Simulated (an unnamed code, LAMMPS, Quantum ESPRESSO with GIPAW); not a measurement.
# NMR parameters of a model of amorphous boron-doped silica, Si11B4O28

Wanted: shifts and quadrupolar couplings for each kind of site, and the spectra that follow. The system is an amorphous boron-doped silica of 43 atoms, Si11B4O28.

### 1. Making the glass

A disordered network takes many picoseconds of dynamics to form, which is cheap only with a classical potential.

11 SiO2 and 2 B2O3 are placed at random in a cube, melted at 3000 K and cooled at 100 K/ps under a pair potential with partial charges, then annealed from 600 K and put through a short minimisation. The parameters are a working set for making starting structures, not a validated force field for this composition.

Input file glass.data:

```
glass

43 atoms
3 atom types

0 8.5704 xlo xhi
0 8.5704 ylo yhi
0 8.5704 zlo zhi

Masses

1 28.085 # Si
2 10.810 # B
3 15.999 # O

Atoms # charge

1 1 1.8900 4.5299 1.1872 2.4099
2 1 1.8900 7.7473 1.9974 4.4406
3 1 1.8900 1.1682 4.8558 0.5741
4 1 1.8900 5.3612 5.7853 0.2081
5 1 1.8900 0.0298 3.7335 6.2037
6 1 1.8900 1.5172 1.8616 2.2590
7 1 1.8900 0.2987 0.6068 7.3038
8 1 1.8900 2.5345 3.0185 0.3871
9 1 1.8900 1.4504 1.2326 3.9056
10 1 1.8900 6.6621 0.2769 6.6019
11 1 1.8900 5.9773 7.9444 1.9323
12 2 1.4175 4.3810 7.4580 5.5262
13 2 1.4175 7.0186 3.0848 0.4772
14 2 1.4175 7.4087 7.7298 4.1347
15 2 1.4175 0.3406 5.7548 3.9613
16 3 -0.9450 3.9703 1.0493 6.0185
17 3 -0.9450 2.5773 8.1491 3.6951
18 3 -0.9450 0.7317 3.7288 2.1325
19 3 -0.9450 3.9238 3.0256 2.5217
20 3 -0.9450 4.9625 6.2195 3.4959
21 3 -0.9450 6.4093 4.7797 4.1997
22 3 -0.9450 3.9232 4.9875 5.7406
23 3 -0.9450 2.1198 5.6682 3.5717
24 3 -0.9450 2.4616 0.3696 1.9286
[... 16 lines left out ...]
41 3 -0.9450 0.8346 3.1997 8.4101
42 3 -0.9450 8.2941 0.9237 2.8980
43 3 -0.9450 0.4860 7.5849 2.4165
```

Input file in.glass:

```
units metal
atom_style charge
boundary p p p
read_data glass.data
pair_style hybrid/overlay coul/dsf 0.25 8.0 buck 7.0 pedone 4.0
pair_coeff * * coul/dsf
pair_coeff 1 1 pedone 0.0 1.0 1.0 20.0 # short-range wall
pair_coeff 1 2 buck 337.7 0.29 0.0 # Si-B
pair_coeff 1 2 pedone 0.0 1.0 1.0 20.0 # short-range wall
pair_coeff 1 3 buck 50306.1 0.161 46.2978 # Si-O
pair_coeff 1 3 pedone 0.0 1.0 1.0 0.3 # short-range wall
pair_coeff 2 2 buck 484.4 0.35 0.0 # B-B
pair_coeff 2 2 pedone 0.0 1.0 1.0 20.0 # short-range wall
pair_coeff 2 3 buck 206941.81 0.124 35.0018 # B-O
pair_coeff 2 3 pedone 0.0 1.0 1.0 0.3 # short-range wall
pair_coeff 3 3 buck 9022.79 0.265 85.0921 # O-O
pair_coeff 3 3 pedone 0.0 1.0 1.0 30.0 # short-range wall
neigh_modify every 1 delay 0 check yes one 4000
minimize 1e-6 1e-6 300 3000
reset_timestep 0
timestep 0.001
velocity all create 3000 5409 mom yes rot yes
thermo_style custom step temp pe press vol density
thermo 5000
fix 1 all nvt temp 3000 3000 0.1
run 20000
unfix 1
timestep 0.002
thermo 1125
dump 1 all custom 2700 quench.dump id type xs ys zs
dump_modify 1 sort id
fix 2 all nvt temp 3000 300 0.1
run 13500
unfix 2
undump 1
thermo 2500
fix 3 all nvt temp 600 300 0.1
run 15000
unfix 3

minimize 1e-10 1e-8 2000 20000
write_dump all custom final.dump id type xs ys zs modify sort id
```

The run is started by

```sh
lmp -in in.glass -log none -nocite
```

Numbers of over 12 decimals in the logs are rounded to 6 here.

Output:

```text
LAMMPS
  orthogonal box = (0 0 0) to (8.5704 8.5704 8.5704)
  43 atoms
   Step          Temp          E_pair         E_mol          TotEng         Press
         0   0             -165.0463       0             -165.0463       422995.32
       151   0             -510.41351      0             -510.41351     -66609.129
151 steps with 43 atoms
Minimization stats:
  Stopping criterion = energy tolerance
  Energy initial, next-to-last, final =
     -165.046295905394  -510.413176086053  -510.413510042216
   Step          Temp          PotEng         Press          Volume        Density
         0   3000          -510.41351     -38974.667      629.51093      2.1106468
      5000   2567.7043     -498.19256     -2705.8381      629.51093      2.1106468
     10000   3313.2211     -494.13136      26971.737      629.51093      2.1106468
     15000   2779.909      -493.99989     -46918.462      629.51093      2.1106468
     20000   2918.8041     -495.77488     -7449.8423      629.51093      2.1106468
20000 steps with 43 atoms
   Step          Temp          PotEng         Press          Volume        Density
     20000   2918.8041     -495.77488     -7449.8423      629.51093      2.1106468
     20250   3246.9363     -494.52887     -43893.852      629.51093      2.1106468
     21375   2504.0793     -497.74281     -65916.074      629.51093      2.1106468
     22500   2847.9226     -503.67791      7784.8584      629.51093      2.1106468
     23625   1934.3582     -501.31826      16166.409      629.51093      2.1106468
     24750   2062.1106     -503.73253      34896.548      629.51093      2.1106468
     25875   1630.9248     -507.63652     -22617.858      629.51093      2.1106468
     27000   1577.6807     -507.46825      55612.057      629.51093      2.1106468
     28125   1333.3992     -511.03599     -8543.3652      629.51093      2.1106468
     29250   974.97914     -510.65134     -47170.38       629.51093      2.1106468
     30375   1021.0146     -512.8661      -17611.573      629.51093      2.1106468
     31500   773.19263     -514.09716     -58600.521      629.51093      2.1106468
     32625   491.78554     -515.48186     -23577.241      629.51093      2.1106468
     33500   390.19246     -516.091       -35066.07       629.51093      2.1106468
13500 steps with 43 atoms
   Step          Temp          PotEng         Press          Volume        Density
     33500   390.19246     -516.091       -35066.07       629.51093      2.1106468
     35000   557.46096     -515.00694     -12658.984      629.51093      2.1106468
     37500   484.99225     -515.17313     -34051.45       629.51093      2.1106468
     40000   475.90708     -515.42199     -30652.188      629.51093      2.1106468
     42500   392.28212     -516.49        -30929.631      629.51093      2.1106468
     45000   373.94795     -515.86191     -19755.839      629.51093      2.1106468
     47500   316.73143     -516.32595     -13773.221      629.51093      2.1106468
     48500   259.22175     -516.26353     -12191.326      629.51093      2.1106468
15000 steps with 43 atoms
   Step          Temp          PotEng         Press          Volume        Density
     48500   259.22175     -516.26353     -12191.326      629.51093      2.1106468
     48546   259.22175     -518.14151     -22970.923      629.51093      2.1106468
46 steps with 43 atoms
Minimization stats:
  Stopping criterion = linesearch alpha is zero
  Energy initial, next-to-last, final =
     -516.263533337973   -518.14150569759   -518.14150569759
```

### 2. Relaxation by DFT

Shieldings move by ppm for hundredths of an ångström, so the atoms must first be relaxed by DFT. Cell and atoms are free.

This step: DFT, PBE, plane waves, PAW, scalar-relativistic, relaxation; PAW set soft_1 (unnamed code).

Input file input.yaml:

```yaml
crystal:
  lattice:
    - [8.5704, 0.0, 0.0]
    - [0.0, 8.5704, 0.0]
    - [0.0, 0.0, 8.5704]
  atoms:
    - { symbol: Si, position: [0.834272, 0.870745, 0.457265] }
    - { symbol: Si, position: [0.04785, 0.979529, 0.210752] }
    - { symbol: Si, position: [0.247297, 0.910834, 0.903704] }
    - { symbol: Si, position: [0.415475, 0.546266, 0.139799] }
    - { symbol: Si, position: [0.307763, 0.01417, 0.453293] }
    - { symbol: Si, position: [0.526748, 0.199023, 0.234577] }
    - { symbol: Si, position: [0.185878, 0.467, 0.863215] }
    - { symbol: Si, position: [0.586054, 0.733321, 0.902367] }
    - { symbol: Si, position: [0.701139, 0.194319, 0.574429] }
    - { symbol: Si, position: [0.681915, 0.079584, 0.904195] }
    - { symbol: Si, position: [0.483288, 0.714502, 0.448651] }
    - { symbol: B, position: [0.634799, 0.512963, 0.642981] }
    - { symbol: B, position: [0.973031, 0.220374, 0.99037] }
    - { symbol: B, position: [0.324367, 0.198386, 0.742872] }
    - { symbol: B, position: [0.054056, 0.736288, 0.68926] }
    - { symbol: O, position: [0.443695, 0.367436, 0.199379] }
    - { symbol: O, position: [0.724685, 0.378487, 0.628091] }
    - { symbol: O, position: [0.135319, 0.99802, 0.37934] }
    - { symbol: O, position: [0.408714, 0.062132, 0.297298] }
    - { symbol: O, position: [0.29693, 0.091811, 0.863749] }
    - { symbol: O, position: [0.818098, 0.043817, 0.541439] }
    - { symbol: O, position: [0.516736, 0.54821, 0.536104] }
    - { symbol: O, position: [0.272437, 0.546851, 0.013739] }
    - { symbol: O, position: [0.117438, 0.862004, 0.771894] }
    - { symbol: O, position: [0.570542, 0.613112, 0.049025] }
    - { symbol: O, position: [0.948736, 0.762317, 0.56765] }
    - { symbol: O, position: [0.692127, 0.889947, 0.916609] }
    - { symbol: O, position: [0.650912, 0.623545, 0.761047] }
    - { symbol: O, position: [0.399217, 0.667911, 0.284661] }
    - { symbol: O, position: [0.633259, 0.216201, 0.394128] }
    - { symbol: O, position: [0.003897, 0.148887, 0.133298] }
    - { symbol: O, position: [0.319159, 0.146059, 0.588789] }
    - { symbol: O, position: [0.370661, 0.84842, 0.524229] }
    - { symbol: O, position: [0.892084, 0.888306, 0.274146] }
    - { symbol: O, position: [0.604321, 0.144426, 0.067474] }
    - { symbol: O, position: [0.318597, 0.357515, 0.77756] }
    - { symbol: O, position: [0.856856, 0.154136, 0.89832] }
    - { symbol: O, position: [0.159977, 0.901995, 0.074945] }
    - { symbol: O, position: [0.408022, 0.807866, 0.88381] }
    - { symbol: O, position: [0.605235, 0.129512, 0.733859] }
    - { symbol: O, position: [0.05668, 0.347351, 0.935386] }
    - { symbol: O, position: [0.1044, 0.589859, 0.741697] }
    - { symbol: O, position: [0.657403, 0.795954, 0.445155] }
  symmetry: { detect: false }
kpoints:
  mp_grid: { grid: [2, 2, 2] }
scf:
  occupations: { method: fermi_dirac, width: 0.05 }
hamiltonian:
  xc: pbe
  pseudopotentials: { kind: paw, paw: { folder: soft_1 } }
output:
  forces: true
  stress: true
relax:
  f_tol: 0.04
  max_steps: 100
  escape_saddle: false
  cell: { stress_tol: 0.4, fix: [] }
```

The run is started by

```sh
dft run input.yaml --threads 5 --pin off --max-ram 12800MiB --backend cpu --events-out ev --progress --plain --runs-dir out
```

Output:

```text
Engine: dft, x86_64-unknown-linux-gnu
Pseudopotentials: kind: paw
Pseudopotential: Si, paw, valence charge 4, recommended cutoff 420 eV (normal), soft_1/Si.paw
Pseudopotential: B, paw, valence charge 3, recommended cutoff 420 eV (normal), soft_1/B.paw
Pseudopotential: O, paw, valence charge 6, recommended cutoff 420 eV (normal), soft_1/O.paw
Functional definition: PBE
  parameter kappa = 0.804
  parameter beta = 0.066725
  exchange = pbe_x(kappa = kappa, mu = beta*pi^2/3)
  correlation = pbe_c(beta = beta)
Crystal: 43 atoms, lattice volume = 629.511 Å³
Basis set: ecut = 420 eV, 12293 PW (Γ), exchange–correlation on 120×120×120 points (8 copies of the dense FFT grid, shifted against one another)
Bands: 155, of which v1, the nominal top of the filled ones, is band 112 counted from 1 (111 counted from 0)
Symmetry: 1 space group operations
k-points: 8
Non-local potential: Si, projectors of the file, l = 0: 2, l = 1: 2, l = 2: 1
Non-local potential: B, projectors of the file, l = 0: 2, l = 1: 2, l = 2: 1
Non-local potential: O, projectors of the file, l = 0: 2, l = 1: 2, l = 2: 1
PAW form: soft (Blöchl's): semilocal exchange-correlation on the pseudo side does not see the compensation charge
PAW one-centre angular grid: Si, 110 points (default); XC on 64 Gauss nodes
PAW one-centre angular grid: B, 110 points (default); XC on 64 Gauss nodes
PAW one-centre angular grid: O, 110 points (default); XC on 64 Gauss nodes
Initial density: superposition of atomic densities (chi_scale 0.1, normalization cell, long waves kept (reshape's long-wave potential 0.06 eV rms))
Initial wavefunctions: pseudopotential atomic-orbital guess
Functional: x = pbe(κ = 0.804, μ = 0.219515), c = pbe(β = 0.066725)
SCF iter   1: F=—  HF=-23569.982155 eV  |F-HF|=—  |Δ(HF+E_count)|=         —  Δρ=1.18e-1  dr2=8.06e1  ethr=3.10e-3  ⟨swp⟩=6.0  Hψ=5583  notcnv=0  defer=126
preconditioner: auto → Resta (q_TF=auto, 2.297 Å⁻¹)  ε∞=2.6  [insulator: Δε(μ)=6.686 eV  Ē_g=17.419 eV  σ=0.050 eV  W_gap=1.00  n_scr=122 (ndim 8)  ℏωp=22.2 eV  f_vac=0.163  D(μ)=0.00/eV (n_scr^D=0)  ε∞_Penn≈2.6]
SCF iter   2: F=—  HF=-23548.110089 eV  |F-HF|=—  |Δ(HF+E_count)|=    2.19e1  Δρ=4.13e-2  dr2=4.69e0  ethr=3.10e-3  ⟨swp⟩=3.6  Hψ=3077  notcnv=0  defer=280
SCF iter   3: F=—  HF=-23547.626055 eV  |F-HF|=—  |Δ(HF+E_count)|=   4.84e-1  Δρ=1.97e-2  dr2=1.49e0  ethr=2.09e-3  ⟨swp⟩=2.2  Hψ=1084  notcnv=0  defer=280
SCF iter   4: F=—  HF=-23547.613566 eV  |F-HF|=—  |Δ(HF+E_count)|=   1.25e-2  Δρ=2.59e-3  dr2=3.98e-2  ethr=6.65e-4  ⟨swp⟩=4.1  Hψ=1975  notcnv=0  defer=280
SCF iter   5: F=—  HF=-23547.620886 eV  |F-HF|=—  |Δ(HF+E_count)|=   7.32e-3  Δρ=1.36e-3  dr2=1.02e-2  ethr=1.78e-5  ⟨swp⟩=2.4  Hψ=2240  notcnv=0  defer=279
SCF iter   6: F=—  HF=-23547.623034 eV  |F-HF|=—  |Δ(HF+E_count)|=   2.15e-3  Δρ=4.19e-4  dr2=1.58e-3  ethr=4.56e-6  ⟨swp⟩=2.0  Hψ=1816  notcnv=0  defer=279
SCF iter   7: F=—  HF=-23547.623279 eV  |F-HF|=—  |Δ(HF+E_count)|=   2.45e-4  Δρ=1.26e-4  dr2=1.60e-4  ethr=7.06e-7  ⟨swp⟩=2.0  Hψ=1641  notcnv=0  defer=279
SCF iter   8: F=—  HF=-23547.623185 eV  |F-HF|=—  |Δ(HF+E_count)|=   9.40e-5  Δρ=1.09e-4  dr2=6.01e-5  ethr=7.14e-8  ⟨swp⟩=2.0  Hψ=1824  notcnv=0  defer=279
SCF iter   9: F=—  HF=-23547.622805 eV  |F-HF|=—  |Δ(HF+E_count)|=   3.79e-4  Δρ=2.14e-5  dr2=3.37e-6  ethr=2.68e-8  ⟨swp⟩=2.0  Hψ=1837  notcnv=0  defer=279
SCF iter  10: F=—  HF=-23547.622801 eV  |F-HF|=—  |Δ(HF+E_count)|=   4.69e-6  Δρ=6.79e-6  dr2=3.54e-7  ethr=1.50e-9  ⟨swp⟩=2.0  Hψ=1770  notcnv=0  defer=279
SCF iter  11: F=—  HF=-23547.622800 eV  |F-HF|=—  |Δ(HF+E_count)|=   3.86e-7  Δρ=5.74e-6  dr2=1.60e-7  ethr=4.46e-11  ⟨swp⟩=5.0  Hψ=4575  notcnv=0
SCF iter  12: F=-23547.622800 eV  HF=-23547.622800 eV  |F-HF|=1.46e-10  |Δ(HF+E_count)|=   5.95e-8  Δρ=1.22e-6  dr2=9.56e-9  ethr=4.46e-11  ⟨swp⟩=4.9  Hψ=3805  notcnv=0
[...]
E sigma→0 (E₀):  -23549.564897 eV
Fermi energy:    3.825296 eV
--- Per-component energies (eV) ---
  E_band       = -1326.264869
  E_kinetic    = 5478.132883
  E_local      = -17467.432069  (includes V_loc(G=0)·N_el)
  E_nonlocal   = 1739.293451
  E_hartree    = 6724.029923
  E_xc         = -2762.115462
  E_vxc        = -3244.714615  (∫ρ·V_xc dr)
  E_paw        = -10526.122700  (= ΣΔE_a)
  E_vpaw       = -1279.629177  (= ΣTr[D̂ρ^β])
  E_aug_tail   = 0.022978  (compensation charges beyond the density's cutoff)
  E_ewald      = -6735.373902
  E_smearing   = -0.000000  (= −TS)
  E_closure    = 0.000000  (closes the sum)
  Σ components = -23549.564897   (vs F -23549.564897, Δ=0.00e0)
--- Forces (eV/Å), atoms counted from 1 ---
  atom   1  Si    -0.00815459    -0.00469370     0.00577080
  atom   2  Si    -0.00443452    -0.00633198     0.00255139
  atom   3  Si     0.00165330     0.00138138    -0.00425853
  atom   4  Si     0.00484725     0.00066729    -0.00674613
  atom   5  Si    -0.00121491    -0.00229683     0.01021949
  atom   6  Si     0.00510183    -0.00259420    -0.00516254
  atom   7  Si    -0.00992232     0.00717976    -0.00063872
  atom   8  Si     0.00022206    -0.00052509    -0.00819185
  atom   9  Si     0.00321268    -0.00742909     0.00191638
  atom  10  Si     0.00774170     0.00091465    -0.00151722
  atom  11  Si     0.00739889     0.01114405     0.00700577
  atom  12  B      0.00059742     0.00276934    -0.00027254
  atom  13  B     -0.00250911     0.00817691    -0.00537304
  atom  14  B      0.00013254    -0.00687642     0.00023606
[...]
atom  39  O     -0.00016151     0.00061832     0.00136897
  atom  40  O     -0.00136454    -0.00101681     0.00059608
  atom  41  O      0.00338059     0.00033240     0.00016116
  atom  42  O     -0.00313658     0.00071952    -0.00032322
  atom  43  O     -0.00218028     0.00036361    -0.00095943
  max |Σ_I F_I| component: 1.55e-5 eV/Å
--- Stress (GPa, compression-positive) ---
        0.291848       0.131305      -0.055742
        0.131303      -0.090137      -0.049354
       -0.055741      -0.049360      -0.145845
  P = ⅓ Tr σ = 0.0186 GPa (0.186 kbar)
--- Relaxed structure (8 steps of the walk, 8 accepted, 1 SCFs on fresh bases) ---
  F+E_penalty+E_count = -23549.56489674 eV   max|allowed force component| = 1.114e-2 eV/Å   (the final SCF, on the basis selected at the relaxed cell)
  cell:  # Å, volume = 606.1014 Å³
    - [8.940059, 0.221988, -0.097754]
    - [0.221988, 8.318741, -0.097494]
    - [-0.097754, -0.097494, 8.157365]
  atoms:
    - { symbol: Si, position: [0.845991, 0.879564, 0.439162] }
    - { symbol: Si, position: [0.071923, 0.969177, 0.208552] }
    - { symbol: Si, position: [0.242549, 0.907032, 0.880325] }
    - { symbol: Si, position: [0.406477, 0.545183, 0.128314] }
    - { symbol: Si, position: [0.325168, 0.00721545, 0.444270] }
    - { symbol: Si, position: [0.516647, 0.204266, 0.249527] }
    - { symbol: Si, position: [0.136000, 0.468395, 0.889003] }
    - { symbol: Si, position: [0.574854, 0.730400, 0.897966] }
    - { symbol: Si, position: [0.707663, 0.192971, 0.590110] }
    - { symbol: Si, position: [0.699257, 0.070177, 0.936368] }
    - { symbol: Si, position: [0.525032, 0.727002, 0.423028] }
    - { symbol: B, position: [0.663171, 0.520923, 0.632906] }
    - { symbol: B, position: [0.975035, 0.215088, 1.024727] }
    - { symbol: B, position: [0.271076, 0.202813, 0.731550] }
    - { symbol: B, position: [0.037509, 0.736806, 0.689045] }
    - { symbol: O, position: [0.425243, 0.372370, 0.213790] }
    - { symbol: O, position: [0.748192, 0.378240, 0.645984] }
    - { symbol: O, position: [0.163939, 0.949164, 0.381242] }
    - { symbol: O, position: [0.400342, 0.063366, 0.274567] }
    - { symbol: O, position: [0.264967, 0.099760, 0.860641] }
    - { symbol: O, position: [0.839118, 0.057507, 0.535802] }
    - { symbol: O, position: [0.568635, 0.550206, 0.499898] }
    - { symbol: O, position: [0.246020, 0.549490, 0.027816] }
    - { symbol: O, position: [0.132778, 0.857397, 0.726258] }
    - { symbol: O, position: [0.551829, 0.577774, 0.016641] }
    - { symbol: O, position: [0.936749, 0.750954, 0.559086] }
    - { symbol: O, position: [0.679715, 0.877142, 0.957622] }
    - { symbol: O, position: [0.668113, 0.643647, 0.748522] }
    - { symbol: O, position: [0.413088, 0.689446, 0.267199] }
[...]
- { symbol: O, position: [0.403989, 0.808422, 0.870203] }
    - { symbol: O, position: [0.629561, 0.123427, 0.754790] }
    - { symbol: O, position: [0.00963674, 0.360112, 0.965260] }
    - { symbol: O, position: [0.040702, 0.601390, 0.781172] }
    - { symbol: O, position: [0.681210, 0.813126, 0.392214] }
[key lines of the parts left out:]
SCF converged after 5 iterations
Free energy (F): -23549.564897 eV
```

It took 90 s on 5 threads; peak memory 2.6 GiB.

The steps of the relaxation:

```
step  energy less that of the first step (eV)  largest force component (eV/Å)  pressure (GPa)  volume (Å³)
   1                                   0.0000                          1.3242           -3.97       629.51
   2                                  -0.9375                          0.9321           -1.90       623.23
   3                                  -1.5045                          0.5763            0.48       610.44
   4                                  -1.7799                          0.3239            0.01       603.11
   5                                  -1.8886                          0.1472           -0.25       606.29
   6                                  -1.9204                          0.1011            0.00       605.64
   7                                  -1.9206                          0.0985            0.00       606.32
   8                                  -1.9236                          0.0109            0.00       606.10
  9*                                  -1.9421                          0.0111            0.02       606.10
```

Relaxation steps marked * repeat the geometry before them on a plane-wave basis chosen anew for their cell, so energy and pressure can jump there.

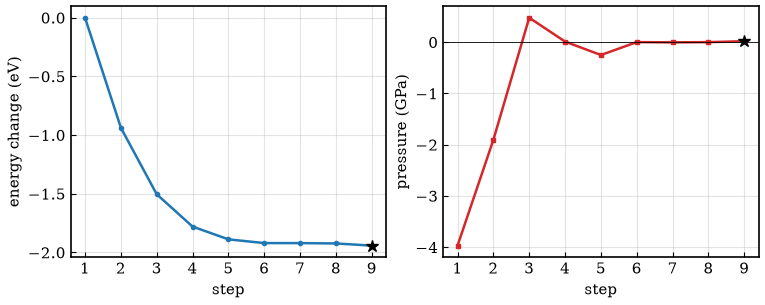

Energy and pressure along the relaxation. Stars mark steps on a basis chosen anew.

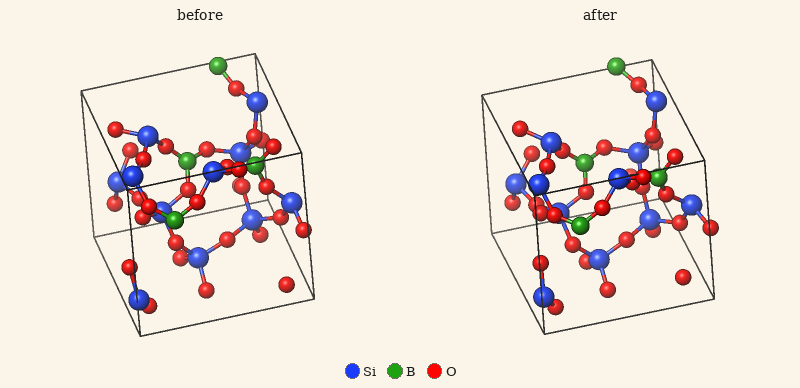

The structure before and after the relaxation, drawn at the same scale. Bonds to atoms that aren't drawn are left out.

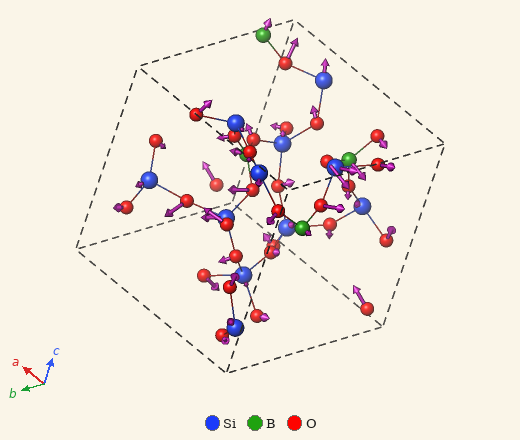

Displacements in the relaxation, exaggerated, measured against the changing cell; the longest in the cell stands for 0.69 Å. Bonds to atoms that aren't drawn are left out. Some periodic images of atoms are drawn too.

```
     cell as run  before  after  change
           a (Å)   8.570  8.943  +4.4 %
           b (Å)   8.570  8.322  -2.9 %
           c (Å)   8.570  8.159  -4.8 %
           α (°)   90.00  91.37  +1.5 %
           β (°)   90.00  91.33  +1.5 %
           γ (°)   90.00  87.04  -3.3 %
volume (Å³/atom)   14.64  14.10  -3.7 %
```

The atoms that moved most (Å, as changes of fractional coordinates times the final cell):

```
atom      dx      dy      dz  length
 O36  -0.680   0.038  -0.133   0.694
 O42  -0.571   0.078   0.327   0.662
 O22   0.468   0.032  -0.301   0.557
 O43   0.222   0.153  -0.436   0.513
 O33   0.486   0.111   0.040   0.500
 Si7  -0.448  -0.002   0.215   0.497
 O41  -0.421   0.093   0.247   0.497
 B14  -0.474   0.026  -0.088   0.483
```

(Continued in part 2 of 4.)

[Banner, clock, file and message-heading lines were taken out of the pw.x and gipaw.x logs.]

[Logs are printed without paths, hosts, clocks, repeated set-up lines and the standing remarks that a program may print on its own settings, such as how far it seeks lower states.]

[Hosts, paths, dates, database ids (printed as entryN), source tags and the programs' standing remarks are cut or masked in the printed files.]

[Where a shifted k mesh is named, it is that of the shielding runs; field gradients and relaxations by the unnamed code can have run on the unshifted mesh.]

[This study's Quantum ESPRESSO runs used a patched development version (8.0dev).]
